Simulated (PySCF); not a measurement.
# SnBr⁺: the SCF solver's settings

Do solver options change the result for SnBr⁺, or only the number of cycles?

Program: PySCF 2.14.0. Level of theory: method and basis as typed in the scripts. These are calculated values, not measurements.

3 further runs of the same task are left out: 1 for a known fault of the program, 2 that didn't finish.

**1. The starting structure**

SnBr⁺: 2 atoms, charge 1, spin multiplicity 1.

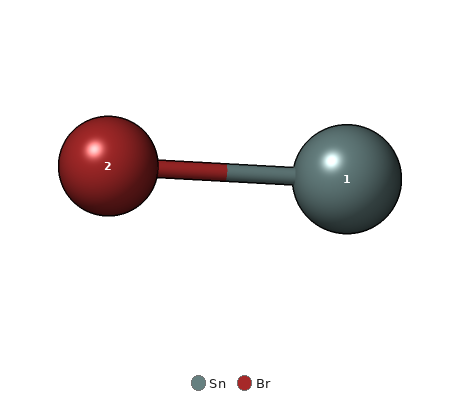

Start geometry, drawn with tin teal, bromine red; atoms are numbered from 1 in the order of the file.

**2. Base script**

input.py

```python
from pyscf import gto, scf, mcscf

mol = gto.M(
    atom='Sn 0 0 0; Br 0 0 2.565',
    basis='lanl2dz',
    ecp={'Sn': 'lanl2dz', 'Br': 'lanl2dz'},
    charge=1,
    spin=0,
    verbose=4,
)
mf = scf.ROHF(mol)
mf.kernel()
mc = mcscf.CASSCF(mf, 5, 6)
mc.kernel()
mc.analyze()
mf.dip_moment()
print('orbital energies (hartree):', mf.mo_energy[..., max(0, mol.nelec[1]-3):mol.nelec[0]+3].round(4))
```

Run with:

```console
$ OMP_NUM_THREADS=1 python input.py
```

The log of this run is left out.

It gives: E(SCF) = -15.952440 Eh, 8 cycles, E(CAS) − E(SCF) = -0.02523 Eh.

The bond length is a typed value, not an optimised one. The dipole of an ion depends on the origin.

**3. Initial guess 1e**

Variant 1 changes initial guess: minao → 1e.

Edit input.py of step 2 so:

```diff
@@ -11,2 +11,3 @@
 mf = scf.ROHF(mol)
+mf.init_guess = '1e'
 mf.kernel()
```

Run with:

```console
$ OMP_NUM_THREADS=1 python input.py
```

Output:

```text
PySCF version 2.14.0

[INPUT] verbose = 4
[INPUT] num. atoms = 2
[INPUT] num. electrons = 10
[INPUT] charge = 1
[INPUT] spin (= nelec alpha-beta = 2S) = 0
[INPUT] symmetry False subgroup None
[INPUT] Mole.unit = angstrom
[INPUT] Symbol           X                Y                Z      unit          X                Y                Z       unit  Magmom
[INPUT]  1 Sn     0.000000000000   0.000000000000   0.000000000000 AA    0.000000000000   0.000000000000   0.000000000000 Bohr   0.0
[INPUT]  2 Br     0.000000000000   0.000000000000   2.565000000000 AA    0.000000000000   0.000000000000   4.847147509509 Bohr   0.0

nuclear repulsion = 5.77659333557895
number of shells = 8
number of NR pGTOs = 24
number of NR cGTOs = 16
basis = lanl2dz
ecp = {'Sn': 'lanl2dz', 'Br': 'lanl2dz'}

******** <class 'pyscf.scf.rohf.ROHF'> ********
method = ROHF
initial guess = 1e
damping factor = 0
level_shift factor = 0
DIIS = <class 'pyscf.scf.diis.CDIIS'>
diis_start_cycle = 1
diis_space = 8
diis_damp = 0
SCF conv_tol = 1e-09
SCF conv_tol_grad = None
SCF max_cycles = 50
direct_scf = True
direct_scf_tol = 1e-13
num. doubly occ = 5  num. singly occ = 0
Set gradient conv threshold to 3.16228e-05
Initial guess from hcore.
  HOMO = -3.04428493589375  LUMO = -2.50777554205622  gap/eV = 14.59916
init E= -14.1076488853654
  HOMO = -0.323741455014622  LUMO = -0.0602104751878861  gap/eV = 7.17104
cycle= 1 E= -11.8281309509968  delta_E= 2.28  |g|= 1.38  |ddm|= 2.97
  HOMO = -0.408640131019104  LUMO = -0.29028908509787  gap/eV = 3.22050
cycle= 2 E= -14.4219399128747  delta_E= -2.59  |g|=  1.5  |ddm|= 2.92
  HOMO = -0.499739869899362  LUMO = -0.186635363133854  gap/eV = 8.52001
cycle= 3 E= -15.5651409273766  delta_E= -1.14  |g|= 0.752  |ddm|= 1.72
  HOMO = -0.616044438211663  LUMO = -0.232242333738522  gap/eV = 10.44379
cycle= 4 E= -15.8323191564737  delta_E= -0.267  |g|= 0.399  |ddm|= 0.558
  HOMO = -0.624491777695153  LUMO = -0.264472399961064  gap/eV = 9.79663
cycle= 5 E= -15.9365173226181  delta_E= -0.104  |g|= 0.153  |ddm|= 0.423
  HOMO = -0.616896853544199  LUMO = -0.250211063076606  gap/eV = 9.97803
cycle= 6 E= -15.9505250913386  delta_E= -0.014  |g|= 0.0564  |ddm|= 0.138
  HOMO = -0.607096679191032  LUMO = -0.252623143349652  gap/eV = 9.64572
cycle= 7 E= -15.952427627334  delta_E= -0.0019  |g|= 0.00438  |ddm|= 0.0588
  HOMO = -0.606530409116753  LUMO = -0.252852697501293  gap/eV = 9.62406
cycle= 8 E= -15.9524394699216  delta_E= -1.18e-05  |g|= 0.000614  |ddm|= 0.00453
  HOMO = -0.606609211846873  LUMO = -0.252898691333374  gap/eV = 9.62495
cycle= 9 E= -15.9524402889698  delta_E= -8.19e-07  |g|= 0.000363  |ddm|= 0.00167
  HOMO = -0.606680449219513  LUMO = -0.252899549867956  gap/eV = 9.62687
cycle= 10 E= -15.9524404291112  delta_E= -1.4e-07  |g|= 1.86e-05  |ddm|= 0.000798
  HOMO = -0.606688690723684  LUMO = -0.25290103152488  gap/eV = 9.62705
cycle= 11 E= -15.9524404298513  delta_E= -7.4e-10  |g|= 2.13e-06  |ddm|= 6.37e-05
  HOMO = -0.606688919325725  LUMO = -0.252900804874423  gap/eV = 9.62706
Extra cycle  E= -15.9524404298541  delta_E= -2.76e-12  |g|= 1.07e-06  |ddm|= 3.39e-06
converged SCF energy = -15.9524404298541

******** <class 'pyscf.mcscf.mc1step.CASSCF'> ********
CAS (3e+3e, 5o), ncore = 2, nvir = 9
max_cycle_macro = 50
max_cycle_micro = 4
conv_tol = 1e-07
conv_tol_grad = None
orbital rotation max_stepsize = 0.02
orbital rotation threshold for CI restart = 0.01
augmented hessian ah_max_cycle = 30
augmented hessian ah_conv_tol = 1e-12
augmented hessian ah_linear dependence = 1e-14
augmented hessian ah_level shift = 1e-08
augmented hessian ah_start_tol = 2.5
augmented hessian ah_start_cycle = 3
augmented hessian ah_grad_trust_region = 3
kf_trust_region = 3
kf_interval = 4
ci_response_space = 4
ci_grad_trust_region = 3
with_dep4 0
natorb = False
canonicalization = True
sorting_mo_energy = False
ao2mo_level = 2
internal_rotation = False
******** <class 'pyscf.fci.direct_spin1.FCISolver'> ********
max. cycles = 50
conv_tol = 1e-08
davidson only = False
linear dependence = 1e-12
level shift = 0.001
max iter space = 12
nroots = 1
pspace_size = 400
spin = None
CASCI E = -15.9590864938247  S^2 = 0.0000000
Set conv_tol_grad to 0.000316228
macro iter   1 ( 21 JK    4 micro), CASSCF E = -15.9636027278143  dE = -4.51623399e-03  S^2 = 0.0000000
               |grad[o]|=0.0267  |grad[c]|=0.0111  |ddm|=0.0251  |maxRot[o]|=0.159
macro iter   2 ( 21 JK    4 micro), CASSCF E = -15.9675933219182  dE = -3.99059410e-03  S^2 = 0.0000000
               |grad[o]|=0.0296  |grad[c]|=0.00978  |ddm|=0.0259  |maxRot[o]|=0.159
macro iter   3 ( 21 JK    4 micro), CASSCF E = -15.9717374850742  dE = -4.14416316e-03  S^2 = 0.0000000
               |grad[o]|=0.0261  |grad[c]|=0.0131  |ddm|=0.028  |maxRot[o]|=0.159
macro iter   4 ( 21 JK    4 micro), CASSCF E = -15.9748151535835  dE = -3.07766851e-03  S^2 = 0.0000000
               |grad[o]|=0.018  |grad[c]|=0.00714  |ddm|=0.0311  |maxRot[o]|=0.159
macro iter   5 ( 21 JK    4 micro), CASSCF E = -15.9768112899954  dE = -1.99613641e-03  S^2 = 0.0000000
               |grad[o]|=0.0101  |grad[c]|=0.00336  |ddm|=0.00596  |maxRot[o]|=0.159
macro iter   6 ( 15 JK    4 micro), CASSCF E = -15.9775614968223  dE = -7.50206827e-04  S^2 = 0.0000000
               |grad[o]|=0.00659  |grad[c]|=0.00261  |ddm|=0.00487  |maxRot[o]|= 0.12
macro iter   7 ( 13 JK    4 micro), CASSCF E = -15.9776635878004  dE = -1.02090978e-04  S^2 = 0.0000000
               |grad[o]|=0.00397  |grad[c]|=0.00103  |ddm|=0.00801  |maxRot[o]|=0.0504
macro iter   8 ( 11 JK    4 micro), CASSCF E = -15.9776665101370  dE = -2.92233654e-06  S^2 = 0.0000000
               |grad[o]|=0.00121  |grad[c]|=0.000137  |ddm|=0.00338  |maxRot[o]|=0.00628
macro iter   9 (  3 JK    1 micro), CASSCF E = -15.9776665572444  dE = -4.71074628e-08  S^2 = 0.0000000
               |grad[o]|=0.000163  |grad[c]|=0.000112  |ddm|=0.00033  |maxRot[o]|=0.00227
1-step CASSCF converged in   9 macro (147 JK  33 micro) steps
CASSCF canonicalization
Density matrix diagonal elements [1.97630862 1.97630884 1.94752716 0.04992766 0.04992771]
CASSCF energy = -15.9776665572444
CASCI E = -15.9776665572444  E(CI) = -8.08694406846697  S^2 = 0.0000000
Natural occ [1.98127803 1.98127798 1.94752715 0.04495854 0.04495831]
Natural orbital (expansion on meta-Lowdin AOs) in CAS space
               #1        #2        #3        #4        #5
0 Sn 5s          0.00035  -0.00023   0.80691   0.00001  -0.00009
0 Sn 6s          0.00018  -0.00012   0.52197   0.00001  -0.00008
0 Sn 5px         0.24079   0.18577  -0.00003   0.92036  -0.15907
0 Sn 5py        -0.18577   0.24079   0.00008   0.15907   0.92036
0 Sn 5pz         0.00041  -0.00027  -0.24863   0.00007  -0.00057
0 Sn 6px         0.08865   0.06839  -0.00001   0.11989  -0.02072
0 Sn 6py        -0.06839   0.08865   0.00003   0.02072   0.11989
0 Sn 6pz         0.00001  -0.00001  -0.06325   0.00000  -0.00004
1 Br 4s         -0.00006   0.00004  -0.06773  -0.00001   0.00011
1 Br 5s         -0.00006   0.00004  -0.02217  -0.00001   0.00009
1 Br 4px         0.69104   0.53314  -0.00008  -0.33076   0.05717
1 Br 4py        -0.53314   0.69104   0.00023  -0.05717  -0.33076
1 Br 4pz        -0.00065   0.00042   0.06983   0.00006  -0.00044
1 Br 5px         0.28895   0.22293  -0.00003  -0.01272   0.00220
1 Br 5py        -0.22293   0.28895   0.00010  -0.00220  -0.01272
1 Br 5pz        -0.00023   0.00015  -0.02604   0.00001  -0.00010
<mo_coeff-mcscf|mo_coeff-hf>  1      1        0.99691503
<mo_coeff-mcscf|mo_coeff-hf>  2      2        0.55623145
<mo_coeff-mcscf|mo_coeff-hf>  2      5       -0.82998478
<mo_coeff-mcscf|mo_coeff-hf>  3      3        0.99995121
<mo_coeff-mcscf|mo_coeff-hf>  4      4        0.99995168
<mo_coeff-mcscf|mo_coeff-hf>  5      2        0.82769744
<mo_coeff-mcscf|mo_coeff-hf>  5      5        0.55563732
<mo_coeff-mcscf|mo_coeff-hf>  6      6        0.96569560
<mo_coeff-mcscf|mo_coeff-hf>  7      7        0.96569576
<mo_coeff-mcscf|mo_coeff-hf>  8      8        0.99914490
<mo_coeff-mcscf|mo_coeff-hf>  9      9        0.96180930
<mo_coeff-mcscf|mo_coeff-hf>  10     10       0.96180920
<mo_coeff-mcscf|mo_coeff-hf>  11     11       0.99990160
<mo_coeff-mcscf|mo_coeff-hf>  12     13       0.96813158
<mo_coeff-mcscf|mo_coeff-hf>  13     12       0.96813207
<mo_coeff-mcscf|mo_coeff-hf>  14     14       0.99998385
<mo_coeff-mcscf|mo_coeff-hf>  15     15       0.99999993
<mo_coeff-mcscf|mo_coeff-hf>  16     16       0.99999993
** Largest CI components **
  [alpha occ-orbitals] [beta occ-orbitals]            CI coefficient
  [0 1 2]              [0 1 2]                        -0.971400596387
  [0 1 3]              [0 1 3]                         0.112761760309
  [0 1 4]              [0 1 4]                         0.112762238031
 ** Mulliken pop on meta-lowdin orthogonal AOs  **
 ** Mulliken pop  **
pop of  0 Sn 5s           1.34663
pop of  0 Sn 6s           0.55071
pop of  0 Sn 5px          0.22248
pop of  0 Sn 5py          0.22248
pop of  0 Sn 5pz          0.71854
pop of  0 Sn 6px          0.02550
pop of  0 Sn 6py          0.02550
pop of  0 Sn 6pz          0.03052
pop of  1 Br 4s           1.39543
pop of  1 Br 5s           0.50693
pop of  1 Br 4px          1.51437
pop of  1 Br 4py          1.51437
pop of  1 Br 4pz          1.25158
pop of  1 Br 5px          0.26389
pop of  1 Br 5py          0.26389
pop of  1 Br 5pz          0.14719
 ** Mulliken atomic charges  **
charge of    0Sn =      0.85764
charge of    1Br =      0.14236
Mulliken spin population analysis on meta-Lowdin AOs:
 ** Mulliken pop on meta-lowdin orthogonal AOs  **
 ** Mulliken pop  **
pop of  0 Sn 5s          -0.00000
pop of  0 Sn 6s           0.00000
pop of  0 Sn 5px          0.00000
pop of  0 Sn 5py         -0.00000
pop of  0 Sn 5pz         -0.00000
pop of  0 Sn 6px          0.00000
pop of  0 Sn 6py         -0.00000
pop of  0 Sn 6pz         -0.00000
pop of  1 Br 4s           0.00000
pop of  1 Br 5s           0.00000
pop of  1 Br 4px         -0.00000
pop of  1 Br 4py         -0.00000
pop of  1 Br 4pz          0.00000
pop of  1 Br 5px         -0.00000
pop of  1 Br 5py         -0.00000
pop of  1 Br 5pz         -0.00000
 ** Mulliken atomic charges  **
charge of    0Sn =      4.00000
charge of    1Br =      7.00000
spop of 0 Sn 5s        -0.00000
spop of 0 Sn 6s         0.00000
spop of 0 Sn 5px        0.00000
spop of 0 Sn 5py       -0.00000
spop of 0 Sn 5pz       -0.00000
spop of 0 Sn 6px        0.00000
spop of 0 Sn 6py       -0.00000
spop of 0 Sn 6pz       -0.00000
spop of 1 Br 4s         0.00000
spop of 1 Br 5s         0.00000
spop of 1 Br 4px       -0.00000
spop of 1 Br 4py       -0.00000
spop of 1 Br 4pz        0.00000
spop of 1 Br 5px       -0.00000
spop of 1 Br 5py       -0.00000
spop of 1 Br 5pz       -0.00000
Mulliken atomic spins:
spin of  0Sn =      0.00000
spin of  1Br =      0.00000

WARN: System has nonzero charge 1; the dipole moment is origin-dependent.
Location of origin: [0. 0. 0.]

Dipole moment(X, Y, Z, Debye):  0.00000, -0.00000, -1.49859
orbital energies (hartree): [-0.6102 -0.6102 -0.6067 -0.2529 -0.2529 -0.155 ]
```

It took 1.6 s on 1 thread of Arm Neoverse V1, shared host.

This run: E(SCF) = -15.952440 Eh (no change), 11 cycles, E(CAS) − E(SCF) = -0.02523 Eh.

Natural occupations of the active orbitals: 1.98, 1.98, 1.95, 0.04, 0.04. All lie within 0.1 of a whole number.

**4. Smearing width 0.01 hartree**

Variant 2 changes smearing width: none → 0.01 hartree; step after the SCF: casscf → none.

Edit input.py of step 2 so:

```diff
@@ -1,2 +1,2 @@
-from pyscf import gto, scf, mcscf
+from pyscf import gto, scf
 
@@ -11,6 +11,4 @@
 mf = scf.ROHF(mol)
+mf = scf.addons.smearing_(mf, sigma=0.01, method='fermi')
 mf.kernel()
-mc = mcscf.CASSCF(mf, 5, 6)
-mc.kernel()
-mc.analyze()
 mf.dip_moment()
```

Run with:

```console
$ OMP_NUM_THREADS=1 python input.py
```

Output:

```text
PySCF version 2.14.0

[INPUT] verbose = 4
[INPUT] num. atoms = 2
[INPUT] num. electrons = 10
[INPUT] charge = 1
[INPUT] spin (= nelec alpha-beta = 2S) = 0
[INPUT] symmetry False subgroup None
[INPUT] Mole.unit = angstrom
[INPUT] Symbol           X                Y                Z      unit          X                Y                Z       unit  Magmom
[INPUT]  1 Sn     0.000000000000   0.000000000000   0.000000000000 AA    0.000000000000   0.000000000000   0.000000000000 Bohr   0.0
[INPUT]  2 Br     0.000000000000   0.000000000000   2.565000000000 AA    0.000000000000   0.000000000000   4.847147509509 Bohr   0.0

nuclear repulsion = 5.77659333557895
number of shells = 8
number of NR pGTOs = 24
number of NR cGTOs = 16
basis = lanl2dz
ecp = {'Sn': 'lanl2dz', 'Br': 'lanl2dz'}

******** <class 'pyscf.scf.smearing.SmearingRHF'> ********
method = SmearingRHF
initial guess = minao
damping factor = 0
level_shift factor = 0
DIIS = <class 'pyscf.scf.diis.CDIIS'>
diis_start_cycle = 1
diis_space = 8
diis_damp = 0
SCF conv_tol = 1e-09
SCF conv_tol_grad = None
SCF max_cycles = 50
direct_scf = True
direct_scf_tol = 1e-13
Set gradient conv threshold to 3.16228e-05
Initial guess from minao.
init E= 2.00452870946916
    sigma = 0.01  Optimized mu = -0.00546500420182  entropy = 0.0862990236639
    Total E(T) = -15.9010812970802  Free energy = -15.9019442873168  E0 = -15.9015127921985
cycle= 1 E= -15.9010812970802  delta_E= -17.9  |g|= 0.358  |ddm|=  4.4
    sigma = 0.01  Optimized mu = -0.459191151553  entropy = 1.18447571103e-06
    Total E(T) = -15.9489421904046  Free energy = -15.9489422022493  E0 = -15.9489421963269
cycle= 2 E= -15.9489421904046  delta_E= -0.0479  |g|= 0.054  |ddm|= 0.561
    sigma = 0.01  Optimized mu = -0.425830037841  entropy = 1.01916538457e-05
    Total E(T) = -15.9515985274163  Free energy = -15.9515986293329  E0 = -15.9515985783746
cycle= 3 E= -15.9515985274163  delta_E= -0.00266  |g|= 0.0298  |ddm|= 0.16
    sigma = 0.01  Optimized mu = -0.429970650123  entropy = 3.44915569663e-06
    Total E(T) = -15.9523059330236  Free energy = -15.9523059675152  E0 = -15.9523059502694
cycle= 4 E= -15.9523059330236  delta_E= -0.000707  |g|= 0.00406  |ddm|= 0.046
    sigma = 0.01  Optimized mu = -0.428869118941  entropy = 3.40856987272e-06
    Total E(T) = -15.9524261436669  Free energy = -15.9524261777526  E0 = -15.9524261607097
cycle= 5 E= -15.9524261436669  delta_E= -0.00012  |g|= 0.00125  |ddm|= 0.0279
    sigma = 0.01  Optimized mu = -0.42884875008  entropy = 3.44865894808e-06
    Total E(T) = -15.9524403611673  Free energy = -15.9524403956539  E0 = -15.9524403784106
cycle= 6 E= -15.9524403611673  delta_E= -1.42e-05  |g|= 0.000143  |ddm|= 0.013
    sigma = 0.01  Optimized mu = -0.428858929093  entropy = 3.43204261833e-06
    Total E(T) = -15.9524403970727  Free energy = -15.9524404313931  E0 = -15.9524404142329
cycle= 7 E= -15.9524403970727  delta_E= -3.59e-08  |g|= 1.35e-05  |ddm|= 0.000674
    sigma = 0.01  Optimized mu = -0.428854929414  entropy = 3.43132149561e-06
    Total E(T) = -15.9524403973656  Free energy = -15.9524404316788  E0 = -15.9524404145222
cycle= 8 E= -15.9524403973656  delta_E= -2.93e-10  |g|= 9.02e-07  |ddm|= 6.6e-05
    sigma = 0.01  Optimized mu = -0.428855230759  entropy = 3.43133841456e-06
    Total E(T) = -15.9524403973673  Free energy = -15.9524404316806  E0 = -15.9524404145239
Extra cycle  E= -15.9524403973673  delta_E= -1.66e-12  |g|= 2.97e-07  |ddm|= 4.13e-06
converged SCF energy = -15.9524403973673

WARN: System has nonzero charge 1; the dipole moment is origin-dependent.
Location of origin: [0. 0. 0.]

Dipole moment(X, Y, Z, Debye):  0.00000, -0.00000, -1.49858
orbital energies (hartree): [-0.6102 -0.6102 -0.6067 -0.2529 -0.2529 -0.155 ]
```

It took 0.64 s on 1 thread of Arm Neoverse V1, shared host.

Result: E(SCF) = -15.952440 Eh (no change), 8 cycles.

The energy is that at the smeared occupations, without the entropy term.

(Continued in part 2 of 3.)
